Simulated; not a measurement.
## Ligand exchange: Si3H8O2 + C4H8O → Si3H8O3 + C4H8

Species: Si3H8O2 `O[SiH]([SiH3])O[SiH3]`, singlet; C4H8O (3-buten-1-ol) `C=CCCO`, singlet; Si3H8O3 `O[Si](O)([SiH3])O[SiH3]`, singlet; C4H8 (1-butene) `C=CCC`, singlet. The partners trade H for OH: Si–H and C–OH bonds give way to Si–OH and C–H.

Shapes, held fixed at every level: PBE0-D4/def2-TZVP. Flexible molecules stand in one conformer, not always the lowest. Programs: an electronic-structure code. Electronic energies: no zero-point or thermal term.

```csv
level,kind,ΔE (kJ/mol),less CCSD(T)/CBS estimate
PBE-D4/def2-TZVPP,GGA,-195.2,+13.9
B3LYP-D4/def2-TZVPP,global hybrid,-206.5,+2.6
wB97M-V/def2-TZVPP,range-separated hybrid,-206.3,+2.8
MP2/def2-TZVPP,perturbation theory,-214.2,-5.1
CCSD(T)/def2-TZVPP,coupled cluster or CI,-206.6,+2.5
CCSD/def2-TZVPP,coupled cluster or CI,-208.6,+0.5
CCSD(T)/CBS estimate,coupled cluster or CI,-209.1,0.0
```

The highest level, CCSD(T)/CBS estimate, gives ΔE = -209.1 kJ/mol; the levels span -214.2 to -195.2. The column of differences is taken from that level and isn't an error. No measured value is set beside it here. The CBS estimate extrapolates MP2 from def2-TZVPP and def2-QZVPP and adds CCSD(T) − MP2 in the triple-zeta set, cores frozen.

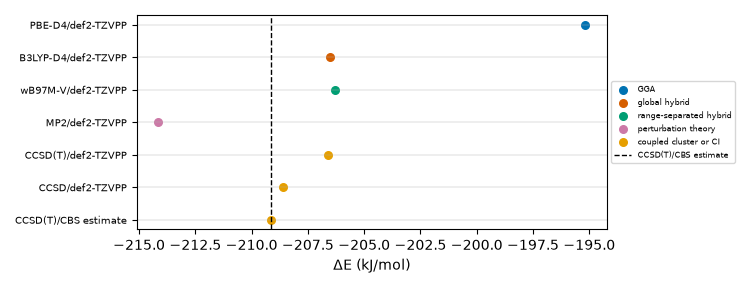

The values of the table, level by level.

Cost: 18 of the runs behind this (inputs of 12 to 14 atoms) needed 1.9 s to 3.7 min of wall time each (median 7.8 s), on 2 to 4 threads of AMD EPYC 7R13 or Arm Neoverse V1 (where recorded), plus one NVIDIA H100 GPU for 6 of the runs. Some hosts and some GPUs were shared with other jobs. The program was a development build.
